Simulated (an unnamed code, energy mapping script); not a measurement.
**TiI2 in the CdI2 structure: J from the energies of magnetic orders**

How strongly do the moments of TiI2 in the CdI2 structure couple under PBE+U with a computed U? The plan is to run several orders and fit a Heisenberg model.

Main program and level: unnamed code; PBE with U on Ti d by linear response, ortho-atomic projectors; plane waves, U on orthogonalised atomic orbitals unless named otherwise, collinear spin, no spin–orbit coupling.

### 1. Starting point

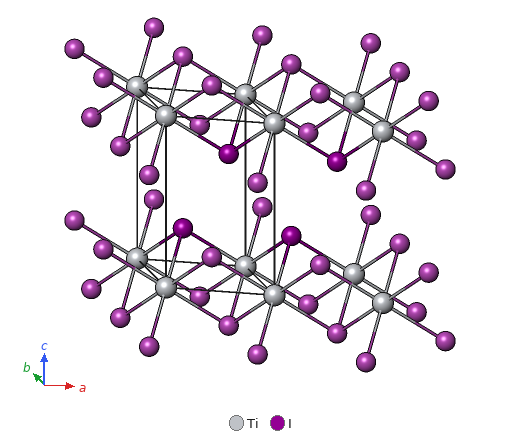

Start, viewed slightly off an axis; titanium light grey, iodine purple. 2×1×1 cells are drawn. Some periodic images of atoms are drawn too.

This cell was built for the study (CdI2 prototype, lattice guessed from radii), not taken from an experiment; the compound need not form in this structure.

The cell was relaxed beforehand in the unnamed code under PBE with U = 3 eV on Ti d, ortho-atomic projectors, D3(BJ) dispersion, from parallel moments.

With a computed U no number in the result is fitted to experiment, though U carries the errors of its own one-shot run.

### 2. The Hubbard U from the response of the shell

A small shift of the shell's potential moves charge, once with all else frozen (χ₀) and once with the crystal screening it (χ); U is the difference of their inverses, taken as matrices. The response is summed over a mesh of wavevectors, so that a shifted site feels less of its own images.

input.yaml

```yaml
crystal:
  lattice:
    - [-4.214663936, 0.0, 0.0]
    - [0.0, 0.0, -6.684390875]
    - [0.0, -7.300012074, 0.0]
  atoms:
    - { symbol: Ti, position: [0.5, 0.0, 0.5], spin: 1.0 }
    - { symbol: Ti, position: [0.0, 0.0, 0.0], spin: -1.0 }
    - { symbol: I, position: [0.500000001, 0.752073381, 0.166666666] }
    - { symbol: I, position: [0.0, 0.752073381, 0.666666666] }
    - { symbol: I, position: [0.0, 0.247926619, 0.333333334] }
    - { symbol: I, position: [0.499999999, 0.247926619, 0.833333334] }
magnetization:
  spin_polarized: true
kpoints:
  mp_grid: { grid: [4, 4, 4] }
hamiltonian:
  xc: pbe
  hubbard:
    sites: [{ species: Ti, l: d, u_eff: linear-response }]
    projectors: ortho-atomic
    lr: { qmesh: [2, 1, 1], qmesh_shift: [0.5, 0.5, 0.5] }
scf:
  occupations: { method: fermi_dirac, width: 0.05 }
output:
  eigenvalues: true
```

The run is started by

```
$ dft run input.yaml --threads 4 --pin off --max-ram 8192MiB --backend cpu --events-out ev --progress --plain --runs-dir out
```

Numbers of over 12 decimals in the logs are rounded to 6 here.

What it wrote:

```text
Engine: dft, aarch64-unknown-linux-gnu
Pseudopotentials: kind: paw
Pseudopotential: Ti, paw, valence charge 12, recommended cutoff 420 eV (normal), Ti.paw
Pseudopotential: I, paw, valence charge 17, recommended cutoff 420 eV (normal), I.paw
Functional definition: PBE
  parameter kappa = 0.804
  parameter beta = 0.066725
  exchange = pbe_x(kappa = kappa, mu = beta*pi^2/3)
  correlation = pbe_c(beta = beta)
davidson cushion auto → off  (block headroom 11 ≥ Hubbard manifold empty extent 8; pin scf.eigensolver.cushion to override)
LR-U cycle 1: input U_eff = [0.000, 0.000] eV
Crystal: 6 atoms, lattice volume = 205.659 Å³
Basis set: ecut = 420 eV, 4009 PW (Γ)
Bands: 57, of which v1, the nominal top of the filled ones, is band 46 counted from 1 (45 counted from 0)
Symmetry: 4 space group operations
Space group: P2/m (ITA 10), of the structure as read, at distance tolerance 5.9e-5 Å
Magnetic group: BNS 10.49 (UNI 56), of the structure as read, at distance tolerance 5.9e-5 Å
k-points: 30 of 64
Non-local potential: Ti, projectors of the file, l = 0: 3, l = 1: 2, l = 2: 3, l = 3: 1
Non-local potential: I, projectors of the file, l = 0: 2, l = 1: 2, l = 2: 2, l = 3: 2
PAW form: soft (Blöchl's): semilocal exchange-correlation on the pseudo side does not see the compensation charge
PAW one-centre angular grid: Ti, 590 points (default); XC on 64 Gauss nodes
PAW one-centre angular grid: I, 590 points (default); XC on 64 Gauss nodes
Initial density: superposition of atomic densities (chi_scale 0.1, normalization cell, long waves kept (reshape's long-wave potential 0.06 eV rms))
Starting moments: Σ|m| = 2 μB on 2 of 6 sites
Starting magnetic order: antiferromagnet; a translation exchanges its spin sublattices: spin-degenerate at every k-point
Initial wavefunctions: pseudopotential atomic-orbital guess
Functional: x = pbe(κ = 0.804, μ = 0.219515), c = pbe(β = 0.066725)
iter 1 solved again at ethr=8.07e-2 eV; its pass at ethr=1.00e-1 eV (dr2=7.42e1 eV) is discarded
SCF iter   1: F=—  HF=-35061.085556 eV  |F-HF|=—  |Δ(HF+E_count)|=         —  Δρ=6.42e-2 (↑6.42e-2 ↓6.42e-2)  dr2=7.38e1  dr2_m=1.17e0  M=0.000 μB ∫|m|=4.198 μB  β_m=1.00  ethr=8.07e-2  ⟨swp⟩=2.0  Hψ=7714  notcnv=0
preconditioner: auto → Kerker (q_TF=auto, 2.386 Å⁻¹)  [metal: Δε(μ)=0.008 eV  Ē_g=6.181 eV  σ=0.050 eV  W_gap=0.04  n_scr=42 (ndim 8)  ℏωp=15.5 eV  f_vac=0.059  D(μ)=10.88/eV (n_scr^D=92)]
spin=Collinear: Kerker preconditioning applied to the charge; magnetization (m = ρ↑ − ρ↓) channel mixes plain (no charge-response kernel on spin).
iter 2 solved again at ethr=4.91e-3 eV; its pass at ethr=8.02e-2 eV (dr2=4.52e0 eV) is discarded
SCF iter   2: F=—  HF=-35055.400803 eV  |F-HF|=—  |Δ(HF+E_count)|=    5.68e0  Δρ=1.62e-2 (↑1.62e-2 ↓1.62e-2)  dr2=4.26e0  dr2_m=1.07e-1  M=0.000 μB ∫|m|=3.810 μB  β_m=0.30  ethr=4.91e-3  ⟨swp⟩=5.2  Hψ=7599  notcnv=0  defer=10
SCF iter   3: F=—  HF=-35055.103765 eV  |F-HF|=—  |Δ(HF+E_count)|=   2.97e-1  Δρ=1.17e-2 (↑1.17e-2 ↓1.17e-2)  dr2=2.52e0  dr2_m=6.16e-2  M=0.000 μB ∫|m|=3.834 μB  β_m=1.00  ethr=4.63e-3  ⟨swp⟩=2.4  Hψ=3434  notcnv=0  defer=7
SCF iter   4: F=—  HF=-35054.775919 eV  |F-HF|=—  |Δ(HF+E_count)|=   3.28e-1  Δρ=3.65e-3 (↑3.65e-3 ↓3.65e-3)  dr2=2.60e-1  dr2_m=2.67e-3  M=0.000 μB ∫|m|=3.879 μB  β_m=1.00  ethr=2.74e-3  ⟨swp⟩=4.4  Hψ=4339  notcnv=0  defer=6
SCF iter   5: F=—  HF=-35054.755837 eV  |F-HF|=—  |Δ(HF+E_count)|=   2.01e-2  Δρ=2.49e-3 (↑2.49e-3 ↓2.49e-3)  dr2=1.22e-1  dr2_m=2.77e-3  M=0.000 μB ∫|m|=3.898 μB  β_m=1.00  ethr=2.83e-4  ⟨swp⟩=5.2  Hψ=4003  notcnv=0  defer=21
SCF iter   6: F=—  HF=-35054.751467 eV  |F-HF|=—  |Δ(HF+E_count)|=   4.37e-3  Δρ=1.78e-3 (↑1.78e-3 ↓1.78e-3)  dr2=2.07e-2  dr2_m=8.52e-4  M=0.000 μB ∫|m|=3.899 μB  β_m=0.30  ethr=1.32e-4  ⟨swp⟩=5.0  Hψ=4326  notcnv=0  defer=18
Mixer restart at iter 6: flushing history
[...]
LR-U reference ψ shed before the perturbed-orbit SCFs — 0.20 GiB of wavefunction and exchange-operator storage released
NSCF: frozen V_eff on 30 k-points
NSCF: frozen V_eff on 80 k-points
DFPT response loops at q = (0.25, -0.5, -0.5) (fractional): preconditioner auto → Kerker (q_TF=auto, 2.386 Å⁻¹) (partly filled bands, converged f_vac=0.086); β = 1.00, the filter's whole step (`scf.mixing.beta` (0.30) is not read by the response loops under this deck's `scf.mixing.preconditioner`; to damp them name `kerker` or `kerker_dos`, under which they read `scf.mixing.beta`, and type it under 1.00, their step now; both keys bind the ground state too); Broyden in place of MSR1
LR-U cycle 1: largest |computed − input| of the U and V asked for = 4.2098 eV
LR-U result after 1 cycle(s), on the 2×1×1 q mesh at shift [0.5, 0.5, 0.5]:
  orbit [0]: n₀ = 2.8555, χ₀ = -1.8636 eV⁻¹, χ = -0.2107 eV⁻¹, U = 4.210 eV, projected Ū = 4.210 eV over the magnetic orbit of site 0 (written back: yes)
  orbit [1]: n₀ = 2.8555, χ₀ = -1.8636 eV⁻¹, χ = -0.2107 eV⁻¹, U = 4.210 eV, projected Ū = 4.210 eV over the magnetic orbit of site 0 (written back: yes)
  q = [0.2500, -0.5000, -0.5000], weight 1.0000: sites [0] shifted on 40 pairs of k-points with 57 bands, 9 passes, the loops' stops and last bands leave some 1.2e-4 eV⁻¹ in χ
[...]
spin=Collinear: Kerker preconditioning applied to the charge; magnetization (m = ρ↑ − ρ↓) channel mixes plain (no charge-response kernel on spin).
[...]
spin-set hold released at iteration 8 (site moments contracting): the magnetisation degrees of freedom join the quasi-Newton model from the next iteration; the mixer history was flushed
[...]
SCF 2 converged in 23 iterations: F = -35051.678719 eV  dr2 = 3.39e-9
Symmetry: 2 space group operations
k-points: 36 of 64
[...]
Starting moments: Σ|m| = 2 μB on 2 of 6 sites; this step starts from the density that it was given
[...]
the translation (0.5, 0, 0.5) carries every atom to within crystal.symmetry.tolerance of an atom of its element with the starting moment reversed, but both spin channels are solved: the run starts from a saved state that isn't shown to keep it, or this solve from the single point that its walk made first
[...]
spin=Collinear: Resta preconditioning applied to the charge; magnetization (m = ρ↑ − ρ↓) channel mixes plain (no charge-response kernel on spin).
[...]
SCF converged after 23 iterations
an eigenvalue changed by more than its tolerance at an iteration that met the thresholds in force, so the SCF went on 1 time: the last check found none over its tolerance
Magnetization: 0.0000 μB (46.0000 up, 46.0000 down)
Absolute magnetization: 4.1969 μB (∫|ρ↑−ρ↓|, with the PAW one-centre terms)
Spin contamination: 2.0076 ħ² per cell (⟨S²⟩ above its minimum at these occupations)
Per-site moments (μB) at R_I (Å): [(1.712672, 1.214430), (-1.712672, 1.214430), (0.00632809, 1.214430), (-0.00632809, 1.214430), (-0.00632809, 1.214430), (0.00632809, 1.214430)]
Free energy (F): -35051.678719 eV
Harris-Foulkes:  -35051.678719 eV  (|F-HF|=2.23e-9)
Internal energy: -35051.678719 eV  (E = F + TS)
E sigma→0 (E₀):  -35051.678719 eV
Fermi energy:    7.880740 eV
--- Per-component energies (eV) ---
  E_band       = -1936.901590
  E_kinetic    = 1297.489934
  E_local      = -10451.521001  (includes V_loc(G=0)·N_el)
  E_nonlocal   = -334.896523
  E_hartree    = 5165.085026
  E_xc         = -704.910290
  E_vxc        = -755.062700  (∫ρ·V_xc dr)
  E_hubbard    = 2.474399  (on-site DFT+U / exact-exchange correction)
  E_vhub       = -6.060177  (the Hubbard potential's part of the band-sum identity)
  E_paw        = -21366.723454  (= ΣΔE_a)
  E_vpaw       = -2017.023607  (= ΣTr[D̂ρ^β])
  E_aug_tail   = 0.000199  (compensation charges beyond the density's cutoff)
  E_ewald      = -8658.677008
  E_smearing   = -0.000000  (= −TS)
  E_closure    = 0.000000  (closes the sum)
  Σ components = -35051.678719   (vs F -35051.678719, Δ=0.00e0)
--- Band table (eV; the first three rows and the last of 60) ---
  k-point 0 ↑: bands = [... 42 lower, 5.7895, 5.7951, 5.8508, 6.0506, 9.5928, 10.1405, 10.1686, 10.2719, ... 7 higher]
  k-point 1 ↑: bands = [... 42 lower, 5.5479, 5.5692, 5.9660, 6.0243, 9.6725, 10.1557, 10.2795, 10.3146, ... 7 higher]
  k-point 2 ↑: bands = [... 42 lower, 5.4053, 5.6351, 5.7605, 6.0911, 9.7258, 10.2066, 10.2886, 10.3233, ... 7 higher]
  k-point 29 ↓: bands = [... 42 lower, 5.0155, 5.0199, 5.6102, 5.8977, 9.6864, 10.2885, 10.4021, 10.4918, ... 7 higher]
Occupation matrices written to <dir>
```

Elapsed: 3.1 min, on 4 threads of Arm Neoverse V1, shared host; peak memory 2.1 GiB.

Reading the cycles: dr2 is the Hartree energy of the density residual (eV), the measure of convergence; HF is the Harris–Foulkes estimate of the energy, which meets the free energy F at convergence.

Bare and screened response, and U:

| site | electrons | χ₀ (1/eV) | χ (1/eV) | U (eV) |
| --- | --- | --- | --- | --- |
| Ti1 | 2.856 | -1.864 | -0.2107 | 4.21 |
| Ti2 | 2.856 | -1.864 | -0.2107 | 4.21 |

For Ti1 the on-site elements alone give 1/χ₀ − 1/χ = 4.21 eV, the inverses of the full matrices 4.21 eV, and the program reports 4.21 eV. The state, moments and gap printed next belong to the closing SCF at this U.

The mean over each element's sites is typed into the runs below, where the first set of runs used U = 3 eV on Ti d, ortho-atomic projectors.

### 3. One set of occupation matrices for all orders

A corrected shell can settle in several orbital fillings. One parallel run, with an occupation width a fifth wider than the orders use, therefore is to supply the occupation matrices. All orders start from them.

input.yaml

```yaml
crystal:
  lattice:
    - [4.214663936, 0.0, 0.0]
    - [-2.107331968, 3.650006037, 0.0]
    - [0.0, 0.0, 6.684390875]
  atoms:
    - { symbol: Ti, position: [0.0, 0.0, 0.0], spin: 1.0 }
    - { symbol: I, position: [0.333333333, 0.666666667, 0.247926619] }
    - { symbol: I, position: [0.666666667, 0.333333333, 0.752073381] }
magnetization:
  spin_polarized: true
kpoints:
  mp_grid: { grid: [7, 7, 4] }
hamiltonian:
  xc: pbe
  hubbard:
    sites: [{ species: Ti, l: d, u_eff: 4.21 }]
    projectors: ortho-atomic
scf:
  occupations: { method: fermi_dirac, width: 0.06 }
output:
  eigenvalues: true
```

What it wrote:

```text
[...]
Crystal: 3 atoms, lattice volume = 102.830 Å³
Basis set: ecut = 420 eV, 2009 PW (Γ)
Bands: 29, of which v1, the nominal top of the filled ones, is band 23 counted from 1 (22 counted from 0)
Symmetry: 12 space group operations
[...]
k-points: 28 of 196
[...]
Starting moments: Σ|m| = 1 μB on 1 of 3 sites
[...]
SCF iter   1: F=—  HF=-17525.262351 eV  |F-HF|=—  |Δ(HF+E_count)|=         —  Δρ=6.28e-2 (↑6.28e-2 ↓1.71e-2)  dr2=1.37e1  dr2_m=8.33e-1  M=2.000 μB ∫|m|=2.574 μB  β_m=1.00  ethr=3.10e-3  ⟨swp⟩=6.6  Hψ=7888  notcnv=0
[...]
SCF iter  18: F=-17525.835570 eV  HF=-17525.835570 eV  |F-HF|=7.11e-9  |Δ(HF+E_count)|=   7.63e-8  Δρ=1.51e-6 (↑1.41e-6 ↓1.51e-6)  dr2=1.82e-8  dr2_m=9.20e-11  M=2.000 μB ∫|m|=2.123 μB  ethr=2.01e-10  ⟨swp⟩=1.4  Hψ=4871  notcnv=0
SCF 1 converged in 18 iterations: F = -17525.835570 eV  dr2 = 1.82e-8
[...]
Symmetry: 4 space group operations
k-points: 60 of 196
[...]
an SCF along what the orbitals of the run's state read of its open shells (or to have them read: on a GPU, or by another smearing), with 8 of the crystal's symmetry operations given up (60 k-points in place of 28), reached no lower state that the run goes on to. This is no proof of a minimum
SCF converged after 18 iterations
[...]
Magnetization: 2.0000 μB (24.0000 up, 22.0000 down)
Absolute magnetization: 2.1234 μB (∫|ρ↑−ρ↓|, with the PAW one-centre terms)
[...]
Per-site moments (μB) at R_I (Å): [(1.728568, 1.214430), (-0.019672, 1.214430), (-0.019672, 1.214430)]
Free energy (F): -17525.835570 eV
[...]
Internal energy: -17525.835570 eV  (E = F + TS)
E sigma→0 (E₀):  -17525.835570 eV
Fermi energy:    7.910553 eV
[...]
--- Band table (eV; the first three rows and the last of 56) ---
  k-point 0 ↑: bands = [... 19 lower, 5.2589, 5.2589, 5.7883, 5.7883, 6.0601, 9.5384, 10.2776, 10.2994, ... 2 higher]
  k-point 1 ↑: bands = [... 19 lower, 5.2680, 5.2680, 5.3518, 5.7193, 5.7193, 9.5261, 10.3809, 10.3809, ... 2 higher]
  k-point 2 ↑: bands = [... 19 lower, 4.6880, 5.2838, 5.2838, 5.6415, 5.6415, 9.5151, 10.4675, 10.4675, ... 2 higher]
  k-point 27 ↓: bands = [... 19 lower, 4.0478, 5.1390, 5.1734, 10.5812, 11.0437, 11.2449, 11.3913, 11.6882, ... 2 higher]
Occupation matrices written to <dir>
```

It took 24 s on 4 threads; peak memory 1.1 GiB.

Numbers from this step:

| Quantity | Value |
| --- | --- |
| final state | ferromagnetic |
| electrons in the corrected shells | 2.614 e |
| largest moment | 1.729 μB |

### 4. Order 1: parallel, cell A of 6 atoms

Each cell gets its own parallel run on the same mesh, so that most of the mesh error cancels in the differences.

input.yaml

```yaml
crystal:
  lattice:
    - [-4.214663936, 0.0, 0.0]
    - [0.0, 0.0, -6.684390875]
    - [0.0, -7.300012074, 0.0]
  atoms:
    - { symbol: Ti, position: [0.5, 0.0, 0.5], spin: 1.0 }
    - { symbol: Ti, position: [0.0, 0.0, 0.0], spin: 1.0 }
    - { symbol: I, position: [0.500000001, 0.752073381, 0.166666666] }
    - { symbol: I, position: [0.0, 0.752073381, 0.666666666] }
    - { symbol: I, position: [0.0, 0.247926619, 0.333333334] }
    - { symbol: I, position: [0.499999999, 0.247926619, 0.833333334] }
magnetization:
  spin_polarized: true
kpoints:
  mp_grid: { grid: [6, 4, 4] }
hamiltonian:
  xc: pbe
  hubbard:
    sites:
      - { species: Ti, l: d, u_eff: 4.21 }
      - { site: 0, l: d, u_eff: 4.21, starting_ns: [{ spin: up, occupation_matrix: ti1_major }, { spin: down, occupation_matrix: ti1_minor }] }
      - { site: 1, l: d, u_eff: 4.21, starting_ns: [{ spin: up, occupation_matrix: ti1_major }, { spin: down, occupation_matrix: ti1_minor }] }
    projectors: ortho-atomic
    occupation_matrices:
      ti1_major:
        matrix:
          - [0.036, 0.0, 0.0, 0.0, 0.0]
          - [0.0, 0.568, 0.0, 0.0, -0.422]
          - [0.0, 0.0, 0.568, -0.422, 0.0]
          - [0.0, 0.0, -0.422, 0.566, 0.0]
          - [0.0, -0.422, 0.0, 0.0, 0.566]
      ti1_minor:
        matrix:
          - [0.027, 0.0, 0.0, 0.0, 0.0]
          - [0.0, 0.083, 0.0, 0.0, 0.045]
          - [0.0, 0.0, 0.083, 0.045, 0.0]
          - [0.0, 0.0, 0.045, 0.057, 0.0]
          - [0.0, 0.045, 0.0, 0.0, 0.057]
scf:
  occupations: { method: fermi_dirac, width: 0.05 }
output:
  eigenvalues: true
```

What it wrote:

```text
[...]
Crystal: 6 atoms, lattice volume = 205.659 Å³
Basis set: ecut = 420 eV, 4009 PW (Γ)
Bands: 57, of which v1, the nominal top of the filled ones, is band 46 counted from 1 (45 counted from 0)
Symmetry: 8 space group operations
[...]
k-points: 40 of 96
[...]
Starting moments: Σ|m| = 2 μB on 2 of 6 sites
[...]
SCF iter   1: F=—  HF=-35053.905094 eV  |F-HF|=—  |Δ(HF+E_count)|=         —  Δρ=5.97e-2 (↑5.97e-2 ↓1.71e-2)  dr2=2.10e1  dr2_m=1.57e0  M=4.000 μB ∫|m|=4.369 μB  β_m=1.00  ethr=3.10e-3  ⟨swp⟩=7.6  Hψ=19886  notcnv=0  defer=23
[...]
SCF iter  15: F=-35051.671062 eV  HF=-35051.671062 eV  |F-HF|=1.27e-9  |Δ(HF+E_count)|=   3.50e-8  Δρ=3.60e-7 (↑3.60e-7 ↓2.97e-7)  dr2=1.07e-9  dr2_m=4.06e-11  M=4.000 μB ∫|m|=4.245 μB  ethr=1.60e-11  ⟨swp⟩=1.2  Hψ=13150  notcnv=0
SCF 1 converged in 15 iterations: F = -35051.671062 eV  dr2 = 1.07e-9
[...]
SCF converged after 15 iterations
[...]
Magnetization: 4.0000 μB (48.0000 up, 44.0000 down)
Absolute magnetization: 4.2462 μB (∫|ρ↑−ρ↓|, with the PAW one-centre terms)
[...]
Per-site moments (μB) at R_I (Å): [(1.728566, 1.214430), (1.728566, 1.214430), (-0.019675, 1.214430), (-0.019675, 1.214430), (-0.019675, 1.214430), (-0.019675, 1.214430)]
Free energy (F): -35051.671062 eV
[...]
Internal energy: -35051.671062 eV  (E = F + TS)
E sigma→0 (E₀):  -35051.671062 eV
Fermi energy:    7.904964 eV
[...]
--- Specified on-site occupations, and those of the state reported ---
  electrons in the specified blocks: 5.2220 specified, 5.2287 found
  site 1 (l=d) ↓: largest change of an orbital's occupation 0.0005; electrons 0.3070 specified, 0.3084 found; spectral distance 0.0008
[...]
site 0 (l=d) ↑: largest change of an orbital's occupation 0.0005; electrons 2.3040 specified, 2.3059 found; spectral distance 0.0009
[...]
--- Band table (eV; the first three rows and the last of 80) ---
  k-point 0 ↑: bands = [... 42 lower, 5.2590, 5.4493, 5.7883, 5.7883, 6.0600, 6.2330, 9.5384, 9.7763, ... 7 higher]
  k-point 1 ↑: bands = [... 42 lower, 5.0685, 5.5386, 5.5414, 5.9129, 5.9783, 6.1896, 9.6563, 9.7967, ... 7 higher]
  k-point 2 ↑: bands = [... 42 lower, 5.2860, 5.2860, 5.7484, 5.7484, 6.0760, 6.0760, 9.7467, 9.7467, ... 7 higher]
  k-point 39 ↓: bands = [... 42 lower, 5.0361, 5.0361, 10.1042, 10.1042, 10.9366, 10.9366, 10.9967, 10.9967, ... 7 higher]
Occupation matrices written to <dir>
```

Run time: 30 s. Hardware: 4 threads; peak memory 1.2 GiB; 1.9 min of CPU time.

Spin moment in the sphere by atom:

| atom | spin moment in the sphere (μB) |
| --- | --- |
| Ti1 | 1.73 |
| Ti2 | 1.73 |
| I3 | -0.02 |
| I4 | -0.02 |
| I5 | -0.02 |
| I6 | -0.02 |

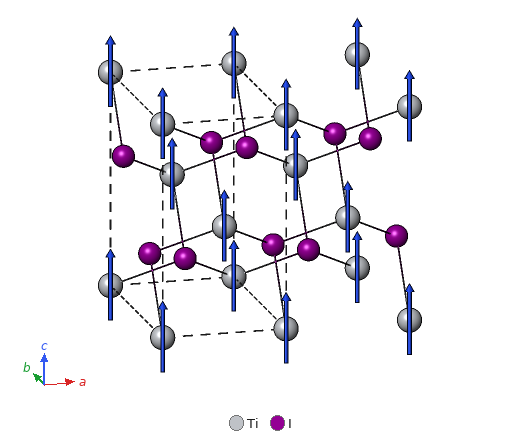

Spin moment in the sphere as arrows, the longest 1.73 μB. Up and down stand for the sign. Arrows give size and sign along the axis of quantisation, drawn up and down the page. 2×1×1 cells are drawn. Some periodic images of atoms are drawn too.

The run ends ferromagnetic.

(Part 1 of 3 ends here.)

[Logs and program files are shortened in this print: banners, set-up blocks, solver, clock and traceback lines can be left out without a mark of their own.]

[Logs are printed without paths, hosts, clocks, repeated set-up lines and the standing remarks that a program may print on its own settings, such as how far it seeks lower states.]

[Hosts, paths, dates, database ids (printed as entryN), source tags and the programs' standing remarks are cut or masked in the printed files.]

[Where a cell is said to come from a database of computed structures, the database is the Materials Project.]
